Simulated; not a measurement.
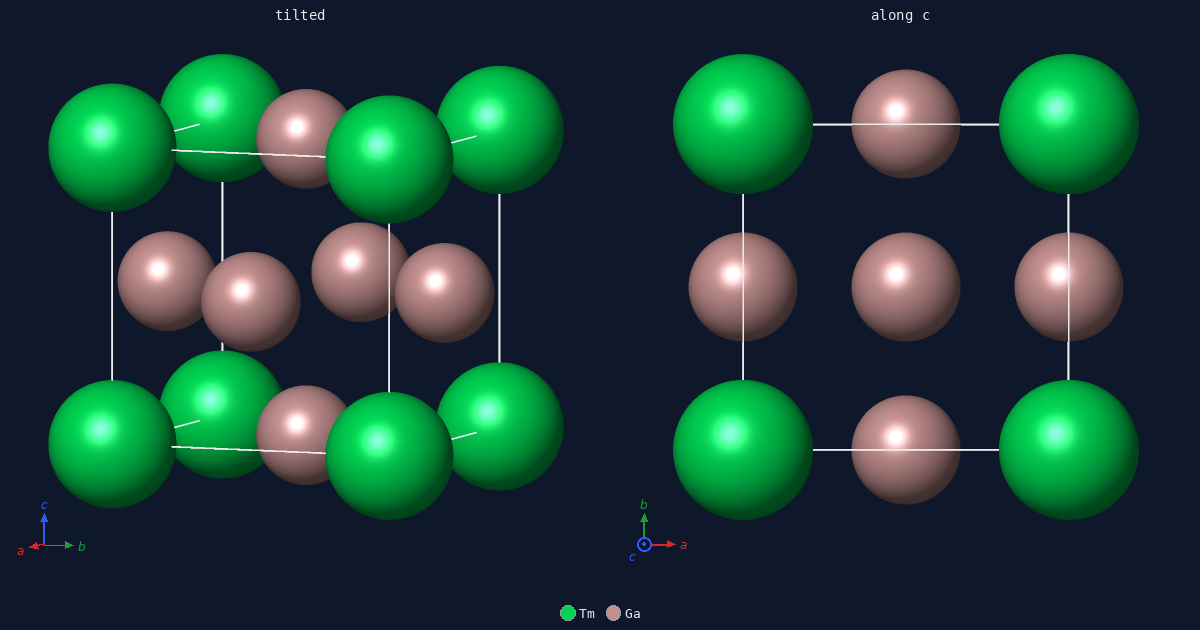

View slightly off an axis and along the c axis, drawn as a spheres-only model. The edges of the conventional unit cell are marked.

Cell constants: a = 4.28 Å, b = 4.28 Å, c = 4.28 Å, α = 90.00°, β = 90.00°, γ = 90.00°.

### Find the formula by counting the atoms in the cell.

TmGa$_{3}$. The cell holds 1 Tm, 3 Ga, counting shared atoms by their share.

### Space group?

Pm-3m (No. 221), with Tm on 1a and Ga on 3c.

### Which known structure type is this?

Cu₃Au (L1₂) type.

Provenance: a structure type known for this compound. Earlier steps of the study, as a rule a relaxation of our own, may have changed the cell and positions, so they can lie some per cent off the listed ones. A calculation with the program used it as input.

A run of the PBE+U single point behind this (4 atoms in its input) took 19 s of wall time on 2 threads of AMD EPYC 7R43 (Zen 3), with a peak memory of 0.76 GiB. The host was shared, and the program was a development build.
